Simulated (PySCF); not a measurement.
# B₂H₇PSi: NMR shifts at several levels of theory, part 2 of 2

PySCF 2.14.0. Atoms count from 0. The steps go on from the part before.

## Step 9: Shielding tensors: PBE0/aug-cc-pVDZ

What the job is given:

```
{"job": {"kind": "nmr", "xc": "PBE0", "basis": "aug-cc-pVDZ", "pop": true}, "charge": 0, "multiplicity": 1}
B      0.008778     2.017330     0.201551
P      0.412193     0.227637     0.055820
B      2.155310    -0.361905     0.073069
Si    -1.259281    -1.260546     0.067393
H     -1.141428     2.376335     0.246162
H      0.928714     2.794845     0.237167
H      3.021081     0.475870     0.109878
H      2.397662    -1.541746     0.035468
H     -2.453550    -0.606701    -0.540832
H     -1.582007    -1.695769     1.458345
H     -0.843115    -2.444449    -0.737714
```

Level: GIAO PBE0/aug-cc-pVDZ NMR shielding, non-relativistic, gas phase.

Log:

```text
coarse grid: 9760 points
cycle   1  E = -684.3679237172  dE = -4.088e-02  |g| = 1.669e-01  |ddm| = 8.127e+00
cycle   2  E = -684.3711114327  dE = -3.188e-03  |g| = 1.451e-01  |ddm| = 1.567e+00
cycle   3  E = -684.3794924100  dE = -8.381e-03  |g| = 2.605e-02  |ddm| = 4.962e-01
cycle   4  E = -684.3797424250  dE = -2.500e-04  |g| = 8.353e-03  |ddm| = 8.745e-02
cycle   5  E = -684.3797674305  dE = -2.501e-05  |g| = 1.883e-03  |ddm| = 2.950e-02
cycle   6  E = -684.3797687605  dE = -1.330e-06  |g| = 4.131e-04  |ddm| = 6.585e-03
final grid: 83872 points
cycle   7  E = -684.3969853494  dE = -1.835e-05  |g| = 3.701e-03  |ddm| = 1.139e-01
cycle   8  E = -684.3969852641  dE =  8.531e-08  |g| = 3.785e-03  |ddm| = 2.485e-02
cycle   9  E = -684.3969902018  dE = -4.938e-06  |g| = 4.561e-04  |ddm| = 1.126e-02
cycle  10  E = -684.3969902888  dE = -8.703e-08  |g| = 5.845e-05  |ddm| = 1.466e-03
cycle  11  E = -684.3969902900  dE = -1.251e-09  |g| = 1.873e-05  |ddm| = 3.112e-04
cycle  12  E = -684.3969902901  dE = -1.143e-10  |g| = 9.817e-06  |ddm| = 7.032e-05
converged SCF energy = -684.3969902901

GIAO shielding tensors (ppm)
atom      isotropic    diamagn.    paramagn.     s11        s22        s33       span
  0 B       40.143     232.985    -192.842    -32.057     12.992    139.494    171.551
  1 P      398.313     963.093    -564.780    171.026    468.041    555.872    384.846
  2 B       40.248     233.059    -192.811    -32.109     12.891    139.961    172.069
  3 Si     493.469     897.349    -403.880    465.015    490.743    524.648     59.633
  4 H       23.441      30.924      -7.483     16.571     26.078     27.676     11.105
  5 H       23.354      29.108      -5.754     16.850     26.204     27.008     10.158
  6 H       23.341      29.094      -5.753     16.799     26.188     27.036     10.238
  7 H       23.442      30.604      -7.162     16.570     26.096     27.661     11.091
  8 H       26.712      30.521      -3.809     23.494     25.029     31.613      8.119
  9 H       26.639      30.351      -3.712     23.511     24.568     31.838      8.327
 10 H       26.704      30.298      -3.594     23.505     24.973     31.634      8.130
```

It took 11 s on 1 thread of Arm Neoverse V2, shared host; peak memory 0.79 GiB.

This run: δ B0 70.0, P1 -26.3, Si3 -76.7, H4 8.00, H8 4.71 ppm (means over like atoms).

## Step 10: NMR shieldings: PBE0/IGLO-III

The job, as its differences from that of step 9:

```diff
@@ -1,2 +1,2 @@
-{"job": {"kind": "nmr", "xc": "PBE0", "basis": "aug-cc-pVDZ", "pop": true}, "charge": 0, "multiplicity": 1}
+{"job": {"kind": "nmr", "xc": "PBE0", "basis": "IGLO-III", "pop": true}, "charge": 0, "multiplicity": 1}
 B      0.008778     2.017330     0.201551
```

Level: GIAO PBE0/IGLO-III NMR shielding, non-relativistic, gas phase.

Log:

```text
coarse grid: 9760 points
cycle   1  E = -684.4089042535  dE = -1.143e-01  |g| = 2.559e-01  |ddm| = 2.185e+00
cycle   2  E = -684.4121624363  dE = -3.258e-03  |g| = 1.855e-01  |ddm| = 3.590e-01
cycle   3  E = -684.4216148690  dE = -9.452e-03  |g| = 5.299e-02  |ddm| = 1.896e-01
cycle   4  E = -684.4225240991  dE = -9.092e-04  |g| = 9.717e-03  |ddm| = 5.033e-02
cycle   5  E = -684.4225494334  dE = -2.533e-05  |g| = 4.268e-03  |ddm| = 1.317e-02
cycle   6  E = -684.4225543155  dE = -4.882e-06  |g| = 5.883e-04  |ddm| = 4.293e-03
final grid: 83872 points
cycle   7  E = -684.4314129402  dE = -5.506e-05  |g| = 4.768e-03  |ddm| = 2.334e-02
cycle   8  E = -684.4314125844  dE =  3.559e-07  |g| = 4.321e-03  |ddm| = 6.160e-03
cycle   9  E = -684.4314172190  dE = -4.635e-06  |g| = 7.098e-04  |ddm| = 3.846e-03
cycle  10  E = -684.4314173915  dE = -1.726e-07  |g| = 1.527e-04  |ddm| = 8.157e-04
cycle  11  E = -684.4314173986  dE = -7.039e-09  |g| = 3.969e-05  |ddm| = 1.538e-04
cycle  12  E = -684.4314173989  dE = -3.722e-10  |g| = 1.673e-05  |ddm| = 3.584e-05
converged SCF energy = -684.4314173989

GIAO shielding tensors (ppm)
atom      isotropic    diamagn.    paramagn.     s11        s22        s33       span
  0 B       23.465     196.512    -173.047    -54.292     -6.552    131.238    185.529
  1 P      319.582     973.331    -653.750     84.527    404.318    469.901    385.374
  2 B       23.625     196.397    -172.772    -54.240     -6.678    131.794    186.034
  3 Si     425.551     885.968    -460.417    405.499    418.577    452.576     47.077
  4 H       23.618      30.462      -6.844     16.729     26.204     27.920     11.191
  5 H       23.554      30.006      -6.452     16.992     26.336     27.333     10.341
  6 H       23.542      29.918      -6.376     16.944     26.322     27.361     10.418
  7 H       23.618      30.276      -6.658     16.731     26.219     27.905     11.175
  8 H       26.697      28.994      -2.297     23.644     25.105     31.344      7.700
  9 H       26.630      28.774      -2.144     23.683     24.691     31.517      7.834
 10 H       26.691      28.913      -2.222     23.658     25.052     31.362      7.704
```

Wall time 16 s (1 thread of Arm Neoverse V2, shared host); peak memory 0.97 GiB.

In short: δ B0 76.4, P1 -12.8, Si3 -80.2, H4 7.79, H8 4.70 ppm (means over like atoms).

## Step 11: Nuclear shieldings: PBE0/pcSseg-0

The job, as its differences from that of step 10:

```diff
@@ -1,2 +1,2 @@
-{"job": {"kind": "nmr", "xc": "PBE0", "basis": "IGLO-III", "pop": true}, "charge": 0, "multiplicity": 1}
+{"job": {"kind": "nmr", "xc": "PBE0", "basis": "pcSseg-0", "pop": true}, "charge": 0, "multiplicity": 1}
 B      0.008778     2.017330     0.201551
```

With the program's defaults for keys left out, this is: GIAO PBE0/pcSseg-0 NMR shielding, non-relativistic, gas phase.

Log:

```text
coarse grid: 9760 points
cycle   1  E = -683.4524299204  dE = -1.182e-01  |g| = 1.649e-01  |ddm| = 3.059e+00
cycle   2  E = -683.4575498767  dE = -5.120e-03  |g| = 1.230e-01  |ddm| = 5.081e-01
cycle   3  E = -683.4631432778  dE = -5.593e-03  |g| = 1.683e-02  |ddm| = 2.418e-01
cycle   4  E = -683.4632338078  dE = -9.053e-05  |g| = 8.008e-03  |ddm| = 3.567e-02
cycle   5  E = -683.4632545274  dE = -2.072e-05  |g| = 8.122e-04  |ddm| = 1.287e-02
cycle   6  E = -683.4632547531  dE = -2.257e-07  |g| = 2.387e-04  |ddm| = 2.034e-03
final grid: 83872 points
cycle   7  E = -683.5343072464  dE = -8.722e-06  |g| = 2.801e-03  |ddm| = 2.060e-02
cycle   8  E = -683.5343071699  dE =  7.642e-08  |g| = 2.908e-03  |ddm| = 7.592e-03
cycle   9  E = -683.5343100134  dE = -2.843e-06  |g| = 2.224e-04  |ddm| = 4.243e-03
cycle  10  E = -683.5343100332  dE = -1.979e-08  |g| = 3.888e-05  |ddm| = 5.278e-04
cycle  11  E = -683.5343100337  dE = -5.256e-10  |g| = 8.968e-06  |ddm| = 9.520e-05
converged SCF energy = -683.5343100337

GIAO shielding tensors (ppm)
atom      isotropic    diamagn.    paramagn.     s11        s22        s33       span
  0 B       24.857     197.168    -172.311    -50.469     -7.662    132.702    183.170
  1 P      402.284     971.669    -569.386    109.648    503.679    593.524    483.876
  2 B       25.045     197.130    -172.085    -50.383     -7.801    133.318    183.701
  3 Si     459.089     881.126    -422.037    421.406    436.938    518.922     97.516
  4 H       24.276      29.358      -5.082     17.407     26.912     28.509     11.102
  5 H       24.142      29.506      -5.364     17.710     26.972     27.742     10.032
  6 H       24.125      29.370      -5.245     17.664     26.947     27.765     10.101
  7 H       24.278      29.253      -4.974     17.425     26.918     28.492     11.066
  8 H       28.255      29.571      -1.316     24.329     26.686     33.750      9.422
  9 H       28.256      29.250      -0.994     24.458     26.413     33.897      9.438
 10 H       28.252      29.557      -1.305     24.349     26.636     33.771      9.422
```

It took 3 s on 1 thread of Arm Neoverse V2, shared host; peak memory 0.47 GiB.

Key values: δ B0 79.9, P1 -120.9, Si3 -110.6, H4 8.63, H8 4.58 ppm (means over like atoms).

## Step 12: Comparing the runs: NMR shifts

Shifts (ppm), means over like atoms, with basis size and wall time:

| run | H4 | H8 | B0 | P1 | Si3 | functions | time |
| --- | --- | --- | --- | --- | --- | --- | --- |
| PBE0/6-31G* | 7.94 | 4.68 | 68.3 | -6.8 | -46.0 | 78 | 4.6 s |
| PBE0/6-311+G(2d,p) | 7.85 | 4.83 | 71.4 | -13.4 | -76.9 | 166 | 10 s |
| PBE0/def2-SVP | 7.89 | 4.57 | 70.2 | -16.6 | -76.0 | 99 | 5.1 s |
| PBE0/def2-TZVP | 7.89 | 4.81 | 73.2 | -17.3 | -78.1 | 178 | 12 s |
| PBE0/cc-pVDZ | 7.95 | 4.55 | 71.3 | -5.4 | -69.7 | 99 | 5.6 s |
| PBE0/cc-pVTZ | 7.77 | 4.61 | 72.5 | -20.1 | -70.4 | 226 | 17 s |
| PBE0/aug-cc-pVDZ | 8.00 | 4.71 | 70.0 | -26.3 | -76.7 | 163 | 11 s |
| PBE0/IGLO-III | 7.79 | 4.70 | 76.4 | -12.8 | -80.2 | 228 | 16 s |
| PBE0/pcSseg-0 | 8.63 | 4.58 | 79.9 | -120.9 | -110.6 | 58 | 3 s |

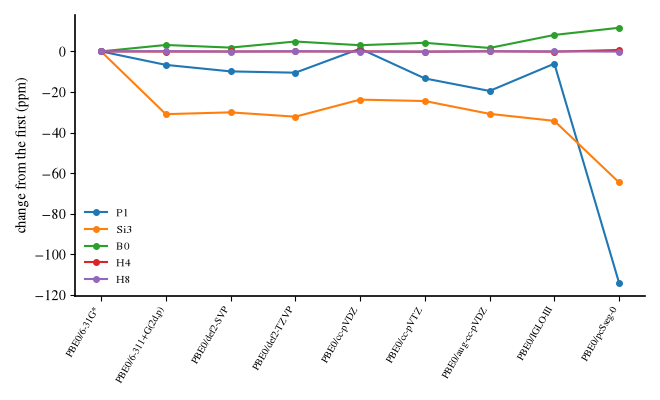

How the tabulated atoms move from run to run.

## Step 13: What came out

The summary covers parts 1 to 2.

```
                                                                  quantity                 value
                                      rotational constants (main isotopes)  6.19, 3.00, 2.07 GHz
      1H shifts against TMS (PBE0/6-31G*, means over atoms taken as alike)        7.94, 4.68 ppm
11B shifts against BF3·OEt2 (PBE0/6-31G*, means over atoms taken as alike)              68.3 ppm
                                    31P shifts against H3PO4 (PBE0/6-31G*)              -6.8 ppm
                                     29Si shifts against TMS (PBE0/6-31G*)             -46.0 ppm
                                                  range of the shift of P1    -120.9 to -5.4 ppm
```

In words: Single values in the summary come from the first run of each kind that ended normally (PBE0/6-31G*), which need not be the best level. The optimisation took 3 steps and gained 0.155 eV; among the close pairs (by a distance rule), B0–P1 changed most, from 1.783 to 1.840 Å. No frequency check was run at this level, so the end point may be a saddle. At PBE0/6-31G*: The largest span, 376 ppm, is at P1, where the paramagnetic term is -589 ppm. Across the 9 runs the shift of P1 moves most, between -120.9 (PBE0/pcSseg-0) and -5.4 ppm (PBE0/cc-pVDZ). Most of that comes from the computed reference, not from the atom's own shielding.
